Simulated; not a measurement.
# States layer by layer in blue phosphorene under honeycomb ZnO

The density of states of blue phosphorene under honeycomb ZnO, projected onto the atoms of each layer (PBE-D3(BJ), 18 × 18 k-points in the plane). Symbols along the top name the layers, the dashed line is the valence edge. The brightest or darkest 1 % of values share one colour.

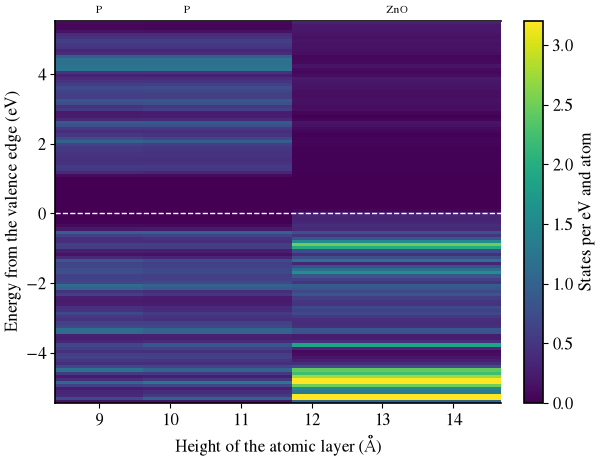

On this mesh of k-points the gap is 1.00 eV, and no layer has states in it. In the top 1 eV of the valence band the ZnO layer at 13.2 Å has the most states per atom (0.84 per eV), in the lowest 1 eV of the conduction band the P layers at 9.0 and 10.2 Å (0.42). Both sheets share one cell in the plane, so at least one of them is strained.

Unless a measurement is named, the values are calculated.

Measured cost: 24 s on 2 threads of Arm Neoverse N1, shared host (SCF, bands and DOS, PBE-D3(BJ), ZnP2O, 4 atoms, k-mesh 18×18×1, cutoff 420 eV).
